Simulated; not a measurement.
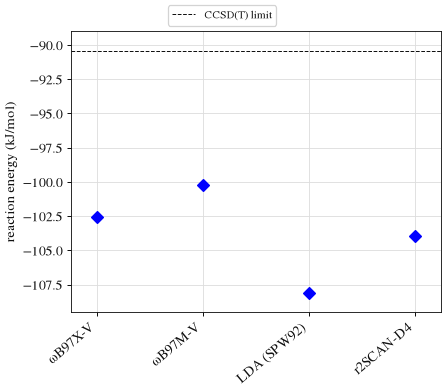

Electronic reaction energy of TiN₂H₆O₂ ([NH2][Ti]([NH2])([OH])[OH]) + CH₄BF (CBF) → TiNH₄O₂F ([NH2][Ti]([OH])([OH])[F]) + CH₆BN (CBN) (SMILES in brackets) at several levels (functionals in def2-TZVPP unless a basis is named), isolated molecules at PBE0-D4 triple-zeta geometries, minima by their frequencies, no zero-point or thermal terms. The line is frozen-core CCSD(T) at the basis limit (MP2 extrapolated from triple and quadruple zeta, plus CCSD(T) less MP2 in a smaller set).

Which level comes closest to the line (CCSD(T) limit), and which misses most?

Answer. Closest ωB97M-V (−100.2 kJ/mol), against −90.4 kJ/mol; farthest LDA (SPW92) (−108.1 kJ/mol).

What range do the values span, the line included?

Answer. From −108.1 kJ/mol (LDA (SPW92)) to −90.4 kJ/mol (CCSD(T) limit).

Note: no scalar relativity up to krypton; outer-core shells are correlated without core-valence functions, which makes the correlated values less sure.
